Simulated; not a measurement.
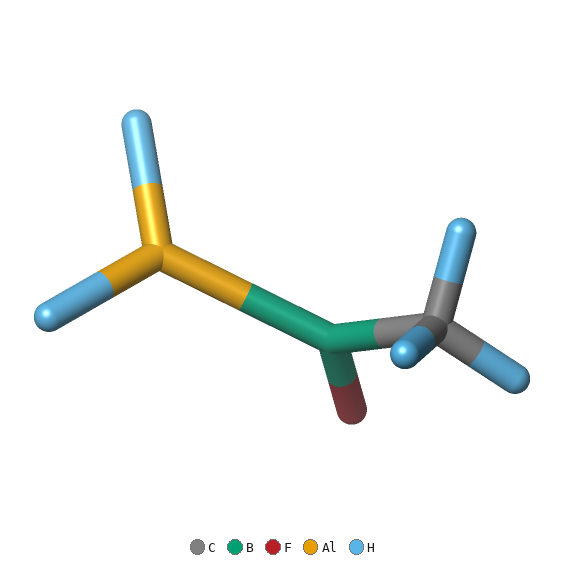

Computed geometry: PBE0-D4/def2-TZVP optimisation. No frequency run is at hand to confirm it as a minimum. Method: RKS PBE-D4/def2-TZVPP.

What does the calculation give?

The species is CH₅AlBF.
- dispersion correction: −12.9 kJ/mol

Cost: the PBE-D4/def2-TZVPP run behind this (9 atoms in its input) needed 1.9 s on 2 threads of Arm Neoverse V2. The host was shared, and the program was a development build.
